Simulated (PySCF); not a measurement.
**C₈H₁₃F: NMR shifts in solvents**

Aim: compute the NMR shifts of C₈H₁₃F (`FC[C@H]1CCC12CCC2`), and see what a dielectric continuum does where one was used.

Programs: PySCF 2.14.0, with density-fitted response routines of our own. Each step states its level of theory. These are calculated values for one molecule, in the gas phase or a continuum, unless marked as measured. Atoms are numbered from 0 throughout.

## (1) The molecule as given

22 atoms, charge 0, multiplicity 1; geometry from: GFN2-xTB. The atoms were then displaced at random by about 0.01 Å, so the start is not that level's minimum.

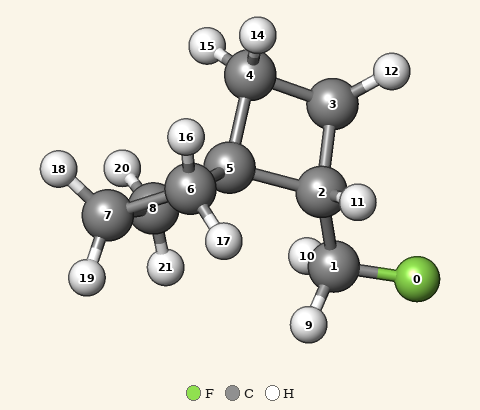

The starting geometry (fluorine green, carbon grey, hydrogen white), atoms numbered; sticks join atoms by distance.

## (2) Relaxing the molecule at PBE0-D3(BJ)/def2-SVP

Job settings and geometry (Å):

```
{"job": {"xc": "PBE0", "basis": "def2-SVP", "d3": "d3bj", "grid": 1, "shake": 0.01, "kind": "geom"}, "charge": 0, "multiplicity": 1}
F     -2.994940     1.595570     0.002110
C     -1.691800     1.416060    -0.301300
C     -1.214270     0.136550     0.335660
C     -1.587050    -1.184830    -0.313390
C     -0.166440    -1.673380    -0.267450
C      0.280830    -0.245730     0.136490
C      1.332820    -0.061250     1.253930
C      2.339040     0.484130     0.215300
C      1.202210     0.516300    -0.811780
H     -1.152380     2.291520     0.098460
H     -1.622160     1.382850    -1.382180
H     -1.442550     0.169800     1.413390
H     -2.369470    -1.767230     0.240610
H     -2.002760    -1.049300    -1.318730
H      0.014660    -2.410300     0.527100
H      0.244890    -2.028330    -1.185040
H      1.622410    -0.957140     1.771520
H      1.010590     0.689580     1.995360
H      3.111370    -0.237800    -0.015240
H      2.748220     1.447210     0.462050
H      1.400940    -0.007220    -1.773650
H      0.870770     1.497300    -1.069720
```

Command:

```bash
OMP_NUM_THREADS=1 python probes_run.py task.json out
```

This one command runs all jobs of the session in turn.

What it wrote:

```text
step   0  E = -411.70691461  max force = 0.042600
step   1  E = -411.71439276  max force = 0.006740
step   2  E = -411.71475227  max force = 0.001980
step   3  E = -411.71493103  max force = 0.002182
step   4  E = -411.71533205  max force = 0.005499
step   5  E = -411.71578955  max force = 0.006667
step   6  E = -411.71621094  max force = 0.005071
step   7  E = -411.71638193  max force = 0.002114
step   8  E = -411.71645116  max force = 0.000963
step   9  E = -411.71647495  max force = 0.001317
step  10  E = -411.71650900  max force = 0.001181
step  11  E = -411.71652307  max force = 0.000601
step  12  E = -411.71653170  max force = 0.000365
optimisation converged
```

Run time: 7.4 min. Hardware: 1 thread of Arm Neoverse N1, shared host; peak memory 0.88 GiB.

Along the way:

```csv
step,energy from step 0 (eV),largest force component (eV/Å)
0,0.0000,2.1906
1,-0.2035,0.3466
2,-0.2133,0.1018
3,-0.2181,0.1122
4,-0.2291,0.2828
5,-0.2415,0.3428
6,-0.2530,0.2608
7,-0.2576,0.1087
8,-0.2595,0.0495
9,-0.2602,0.0677
10,-0.2611,0.0607
11,-0.2615,0.0309
12,-0.2617,0.0188
```

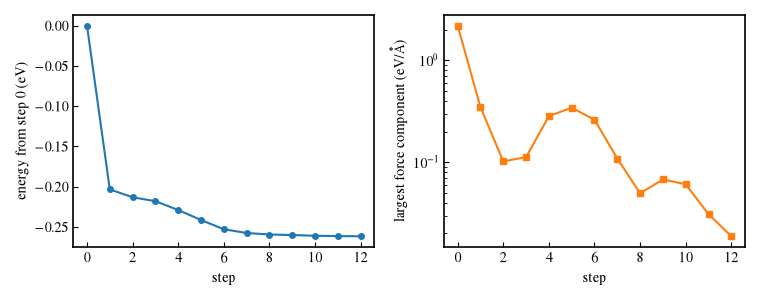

Energy and force, step by step.

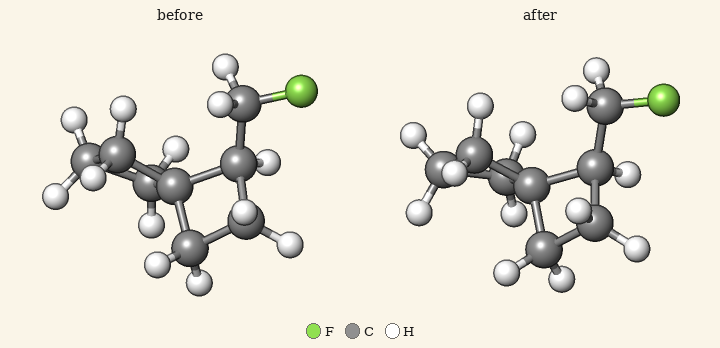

The geometry before (left) and after (right).

Distances of close pairs at the start and the end, largest changes first:

```csv
bond,before (Å),after (Å),change (Å)
C3–C4,1.503,1.539,+0.036
C4–H15,1.066,1.101,+0.035
C8–H21,1.067,1.101,+0.034
C6–H16,1.074,1.101,+0.027
F0–C1,1.350,1.375,+0.025
C7–H19,1.075,1.100,+0.025
C3–H12,1.122,1.099,-0.023
C1–H10,1.084,1.104,+0.021
```

The final coordinates are the input of the step that follows.

```csv
at the end point,value
point group (found at 0.08 Å tolerance),C1
"rotational constants (GHz, main isotopes)","2.858, 1.092, 0.933"
dipole moment (D),1.83
```

## (3) NMR shieldings: PBE0/pcSseg-1 in cyclohexane

Job settings and geometry (Å):

```
{"job": {"kind": "nmr", "xc": "PBE0", "basis": "pcSseg-1", "solvent": "cyclohexane", "pop": true}, "charge": 0, "multiplicity": 1}
F     -3.236920     1.490495    -0.143969
C     -1.867145     1.470109    -0.263691
C     -1.320181     0.153827     0.213308
C     -1.579775    -1.120263    -0.610419
C     -0.154520    -1.583684    -0.261387
C      0.191598    -0.120970     0.091490
C      1.254956     0.185110     1.154890
C      2.268182     0.408185     0.015930
C      1.078825     0.612106    -0.941592
H     -1.451732     2.306590     0.327231
H     -1.611011     1.639373    -1.324550
H     -1.631242     0.000550     1.261323
H     -2.424109    -1.759672    -0.316317
H     -1.679303    -0.883756    -1.682083
H     -0.139911    -2.220875     0.637094
H      0.440212    -2.071971    -1.048921
H      1.462282    -0.598528     1.900274
H      1.029547     1.124319     1.686113
H      2.824128    -0.512086    -0.218035
H      2.989062     1.232399     0.119251
H      1.140690     0.186279    -1.955580
H      0.817799     1.678762    -1.025836
```

Method: GIAO PBE0/pcSseg-1 NMR shielding, non-relativistic, IEF-PCM cyclohexane.

What it wrote:

```text
coarse grid: 17840 points
cycle   1  E = -411.8215780681  dE =  1.121e+00  |g| = 5.437e-01  |ddm| = 4.113e+00
cycle   2  E = -411.7968207350  dE =  2.476e-02  |g| = 6.891e-01  |ddm| = 9.997e-01
cycle   3  E = -411.8846136657  dE = -8.779e-02  |g| = 5.370e-02  |ddm| = 5.617e-01
cycle   4  E = -411.8849994939  dE = -3.858e-04  |g| = 2.890e-02  |ddm| = 5.643e-02
cycle   5  E = -411.8851774214  dE = -1.779e-04  |g| = 4.815e-03  |ddm| = 2.622e-02
cycle   6  E = -411.8851815160  dE = -4.095e-06  |g| = 1.644e-03  |ddm| = 5.562e-03
final grid: 171104 points
cycle   7  E = -411.9479572333  dE = -5.840e-05  |g| = 1.096e-02  |ddm| = 4.713e-02
cycle   8  E = -411.9479352899  dE =  2.194e-05  |g| = 1.493e-02  |ddm| = 2.567e-02
cycle   9  E = -411.9479871351  dE = -5.185e-05  |g| = 1.119e-03  |ddm| = 1.498e-02
cycle  10  E = -411.9479873700  dE = -2.348e-07  |g| = 2.209e-04  |ddm| = 1.042e-03
cycle  11  E = -411.9479873783  dE = -8.286e-09  |g| = 5.670e-05  |ddm| = 2.028e-04
cycle  12  E = -411.9479873789  dE = -6.030e-10  |g| = 2.238e-05  |ddm| = 6.875e-05
converged SCF energy = -411.9479873789

GIAO shielding tensors (ppm)
atom      isotropic    diamagn.    paramagn.     s11        s22        s33       span
  0 F      435.452     468.673     -33.221    398.132    447.382    460.842     62.710
  1 C       97.073     244.721    -147.647     62.157     79.462    149.601     87.444
  2 C      142.513     247.636    -105.123    126.636    141.768    159.135     32.499
  3 C      160.228     251.616     -91.389    145.783    157.790    177.110     31.328
  4 C      149.329     248.999     -99.670    130.234    147.907    169.845     39.611
  5 C      141.752     248.840    -107.088    123.446    146.533    155.277     31.831
  6 C      149.711     247.291     -97.580    129.782    147.789    171.561     41.778
  7 C      166.370     252.563     -86.193    152.631    167.319    179.160     26.528
  8 C      154.283     248.217     -93.934    136.594    156.192    170.061     33.467
  9 H       26.624      29.635      -3.011     21.978     28.826     29.067      7.089
 10 H       27.017      29.902      -2.886     22.259     28.051     30.741      8.482
 11 H       29.185      32.092      -2.907     27.113     28.273     32.170      5.057
 12 H       29.285      29.968      -0.683     25.458     26.234     36.163     10.706
 13 H       29.714      31.482      -1.768     27.008     27.927     34.207      7.199
 14 H       29.389      31.614      -2.225     26.522     27.672     33.973      7.452
 15 H       29.332      31.345      -2.014     25.924     27.214     34.858      8.933
 16 H       29.686      31.001      -1.315     26.205     27.150     35.704      9.498
 17 H       29.342      31.179      -1.837     26.690     27.748     33.586      6.896
 18 H       29.406      30.845      -1.440     25.977     27.509     34.730      8.752
 19 H       29.693      29.403       0.290     25.728     26.137     37.215     11.487
 20 H       29.663      31.388      -1.726     26.009     27.574     35.406      9.397
 21 H       29.475      31.762      -2.287     25.841     29.357     33.226      7.385
```

Wall time 82 s (1 thread of Arm Neoverse N1, shared host); peak memory 1.2 GiB.

Shifts follow as δ = σ(reference) − σ, with reference shieldings (ppm) from runs at the same level and on the same kind of geometry: ¹H TMS 31.26, ¹³C TMS 184.8, ¹⁹F CFCl3 178.6. The references are single molecules in the same continuum, so shifts against H2O, NH3, PH3, H3PO4 or CFCl3 are not on the usual liquid scales and can be off by tens of ppm.

```csv
atoms,environment,σ (ppm),δ (ppm)
C1,sp3 CH2 bonded to F,97.1,87.7
C5,quaternary sp3 carbon in a ring,141.8,43.1
C2,sp3 CH in a ring,142.5,42.3
C4,sp3 CH2 in a ring,149.3,35.5
C6,sp3 CH2 in a ring,149.7,35.1
C8,sp3 CH2 in a ring,154.3,30.5
C3,sp3 CH2 in a ring,160.2,24.6
C7,sp3 CH2 in a ring,166.4,18.4
H9,hydrogen on an sp3 CH2 bonded to F,26.62,4.63
H10,hydrogen on an sp3 CH2 bonded to F,27.02,4.24
H11,hydrogen on an sp3 CH in a ring,29.19,2.07
H12,hydrogen on an sp3 CH2 in a ring,29.28,1.97
H15,hydrogen on an sp3 CH2 in a ring,29.33,1.93
H17,hydrogen on an sp3 CH2 in a ring,29.34,1.92
H14,hydrogen on an sp3 CH2 in a ring,29.39,1.87
H18,hydrogen on an sp3 CH2 in a ring,29.41,1.85
H21,hydrogen on an sp3 CH2 in a ring,29.47,1.78
H20,hydrogen on an sp3 CH2 in a ring,29.66,1.59
H16,hydrogen on an sp3 CH2 in a ring,29.69,1.57
H19,hydrogen on an sp3 CH2 in a ring,29.69,1.56
H13,hydrogen on an sp3 CH2 in a ring,29.71,1.54
F0,fluorine on an sp3 carbon,435.5,-256.9
```

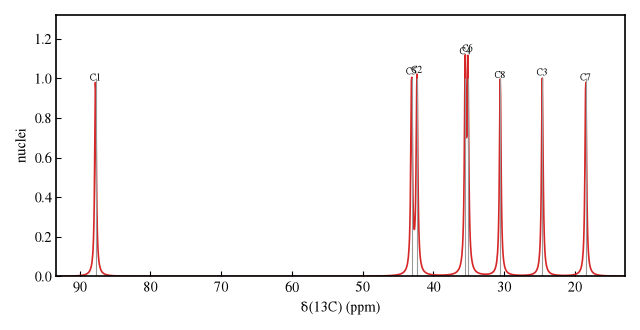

¹³C lines at the computed shifts, without couplings. Lines are broadened to a width of 0.28 ppm (Lorentzian).

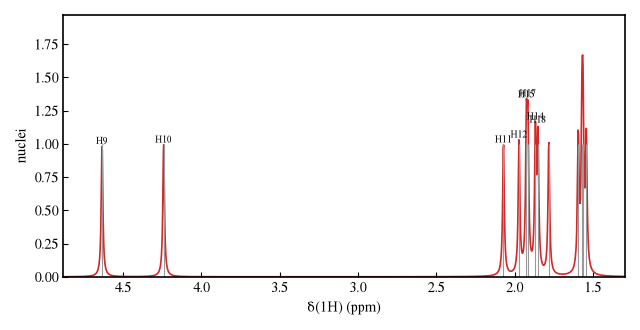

¹H lines at the computed shifts, without couplings. Lines are broadened to a width of 0.01 ppm (Lorentzian).

Charges from the same density, by scheme (e):

```csv
atoms,Mulliken,IAO,Hirshfeld,ESP fit
F0,-0.35,-0.34,-0.13,-0.27
C1,0.27,0.05,0.02,0.09
C2,-0.26,-0.13,-0.04,0.05
C3,-0.14,-0.26,-0.07,-0.22
C4,-0.10,-0.26,-0.07,-0.21
C5,-0.50,0.04,0.02,0.39
C6,-0.09,-0.27,-0.08,-0.33
C7,-0.21,-0.26,-0.07,0.03
C8,-0.12,-0.27,-0.07,-0.30
```

IAO charges:

F0 -0.34; C1 0.05; C2 -0.13; C3 -0.26; C4 -0.26; C5 0.04; C6 -0.27; C7 -0.26; C8 -0.27; H9 0.13; H10 0.13; H11 0.13; H12 0.14; H13 0.13; H14 0.13; H15 0.13; H16 0.13; H17 0.13; H18 0.13; H19 0.13; H20 0.13; H21 0.13

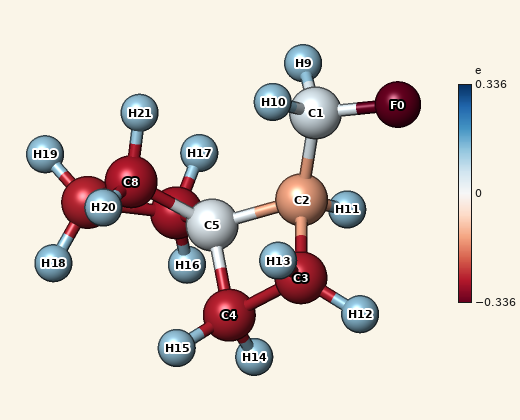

IAO charges, as colours on the atoms.

Mayer bond orders: F0–C1 0.88, C1–C2 1.04, C2–C3 1.00, C3–C4 1.04, C4–C5 0.98, C5–C6 0.99, C6–C7 1.03, C7–C8 1.03, C5–C2 0.92, C8–C5 0.98.

Ring of atoms C2, C3, C4, C5: NICS(0) -3.2, NICS(1) -2.0, NICS(1)zz 3.0 ppm (means of both faces).

Ring of atoms C5, C6, C7, C8: NICS(0) -3.0, NICS(1) -2.0, NICS(1)zz 2.9 ppm (means of both faces).

## (4) NMR shieldings: PBE0/pcSseg-1 in dichloromethane

Same as in step 3 but for these lines:

```diff
@@ -1,2 +1,2 @@
-{"job": {"kind": "nmr", "xc": "PBE0", "basis": "pcSseg-1", "solvent": "cyclohexane", "pop": true}, "charge": 0, "multiplicity": 1}
+{"job": {"kind": "nmr", "xc": "PBE0", "basis": "pcSseg-1", "solvent": "dichloromethane", "pop": false}, "charge": 0, "multiplicity": 1}
 F     -3.236920     1.490495    -0.143969
```

With the program's defaults for keys left out, this is: GIAO PBE0/pcSseg-1 NMR shielding, non-relativistic, IEF-PCM dichloromethane.

What it wrote:

```text
coarse grid: 17840 points
cycle   1  E = -411.8253492756  dE =  1.118e+00  |g| = 5.388e-01  |ddm| = 4.114e+00
cycle   2  E = -411.8032127168  dE =  2.214e-02  |g| = 6.728e-01  |ddm| = 9.564e-01
cycle   3  E = -411.8867804774  dE = -8.357e-02  |g| = 5.189e-02  |ddm| = 5.333e-01
cycle   4  E = -411.8871411462  dE = -3.607e-04  |g| = 2.789e-02  |ddm| = 5.331e-02
cycle   5  E = -411.8873064111  dE = -1.653e-04  |g| = 4.579e-03  |ddm| = 2.452e-02
cycle   6  E = -411.8873101869  dE = -3.776e-06  |g| = 1.446e-03  |ddm| = 4.892e-03
final grid: 171104 points
cycle   7  E = -411.9500840610  dE = -5.966e-05  |g| = 1.062e-02  |ddm| = 4.697e-02
cycle   8  E = -411.9500658107  dE =  1.825e-05  |g| = 1.412e-02  |ddm| = 2.404e-02
cycle   9  E = -411.9501122829  dE = -4.647e-05  |g| = 1.057e-03  |ddm| = 1.376e-02
cycle  10  E = -411.9501124874  dE = -2.046e-07  |g| = 2.174e-04  |ddm| = 9.509e-04
cycle  11  E = -411.9501124955  dE = -8.064e-09  |g| = 5.368e-05  |ddm| = 2.020e-04
cycle  12  E = -411.9501124960  dE = -5.399e-10  |g| = 2.129e-05  |ddm| = 6.425e-05
converged SCF energy = -411.9501124960

GIAO shielding tensors (ppm)
atom      isotropic    diamagn.    paramagn.     s11        s22        s33       span
  0 F      438.824     469.269     -30.445    400.940    450.445    465.085     64.145
  1 C       96.597     245.125    -148.528     61.073     78.619    150.098     89.024
  2 C      142.602     247.690    -105.087    126.420    142.051    159.336     32.917
  3 C      160.710     251.888     -91.178    146.193    158.398    177.539     31.347
  4 C      149.628     249.138     -99.510    130.573    148.079    170.232     39.659
  5 C      141.560     248.513    -106.952    123.196    146.319    155.165     31.969
  6 C      149.987     247.454     -97.467    129.929    148.005    172.026     42.096
  7 C      166.685     252.770     -86.085    152.962    167.591    179.503     26.542
  8 C      154.479     248.313     -93.834    136.690    156.263    170.484     33.793
  9 H       26.511      29.607      -3.096     21.857     28.747     28.930      7.073
 10 H       26.913      29.890      -2.976     22.140     27.942     30.658      8.517
 11 H       29.155      32.108      -2.953     27.085     28.254     32.126      5.040
 12 H       29.331      30.025      -0.694     25.496     26.288     36.208     10.711
 13 H       29.682      31.492      -1.810     26.966     27.899     34.181      7.215
 14 H       29.357      31.610      -2.253     26.483     27.642     33.945      7.462
 15 H       29.299      31.344      -2.044     25.885     27.176     34.837      8.952
 16 H       29.682      31.021      -1.339     26.184     27.156     35.706      9.522
 17 H       29.285      31.153      -1.868     26.625     27.689     33.541      6.916
 18 H       29.402      30.872      -1.471     25.967     27.507     34.731      8.765
 19 H       29.695      29.415       0.280     25.723     26.136     37.225     11.501
 20 H       29.638      31.399      -1.760     25.969     27.560     35.386      9.417
 21 H       29.394      31.718      -2.324     25.746     29.268     33.168      7.422
```

It took 78 s on 1 thread of Arm Neoverse N1, shared host; peak memory 1.2 GiB.

Key values: δ C1 88.7, C5 43.8, C2 42.7, C4 35.7, H9 4.73, H10 4.33 ppm.

## (5) Comparing the runs: NMR shifts

Shifts (ppm) of some atoms, chosen among heavy atoms and hydrogens apart, with basis size and wall time:

```csv
run,C1,C5,C2,C8,H9,H10,F0,functions,time
PBE0/pcSseg-1 in cyclohexane,87.7,43.1,42.3,30.5,4.63,4.24,-256.9,218,82 s
PBE0/pcSseg-1 in dichloromethane,88.7,43.8,42.7,30.8,4.73,4.33,-258.7,218,78 s
```

The continuum's effect on the ground state:

```csv
solvent,ε,polarisation energy (Eh),μ (D)
cyclohexane,2.02,-0.0020,2.09
dichloromethane,8.93,-0.0044,2.26
```

## (6) What came out

| quantity | value |
| --- | --- |
| point group | C1 |
| rotational constants (main isotopes) | 2.86, 1.09, 0.93 GHz |
| ¹³C shifts against TMS (PBE0/pcSseg-1, cyclohexane) | 87.7, 43.1, 42.3, 35.5, 35.1, 30.5, 24.6, 18.4 ppm |
| ¹H shifts against TMS (PBE0/pcSseg-1, cyclohexane) | 4.63, 4.24, 2.07, 1.97, 1.93, 1.92, 1.87, 1.85, 1.78, 1.59, 1.57, 1.56, 1.54 ppm |
| ¹⁹F shifts against CFCl3 (PBE0/pcSseg-1, cyclohexane) | -256.9 ppm |
| range of the shift of F0 | -258.7 to -256.9 ppm |

What this shows: Over 12 steps the energy fell by 0.262 eV; of the close pairs, C3–C4 changed most, 1.503 to 1.539 Å. C1 (sp3 CH2 bonded to F) lies farthest downfield among carbon, at 87.7 ppm; deshielded by the electronegative neighbour. At PBE0/pcSseg-1: Shielding is most anisotropic at C1 (span 87 ppm, paramagnetic term -148 ppm). In ppm, F0 moves most: its shift spreads over 1.8 ppm, from -258.7 (PBE0/pcSseg-1 in dichloromethane) to -256.9 (PBE0/pcSseg-1 in cyclohexane). The continuum holds electrostatics alone: no hydrogen bonds to the solvent, and the gas-phase geometry is kept.
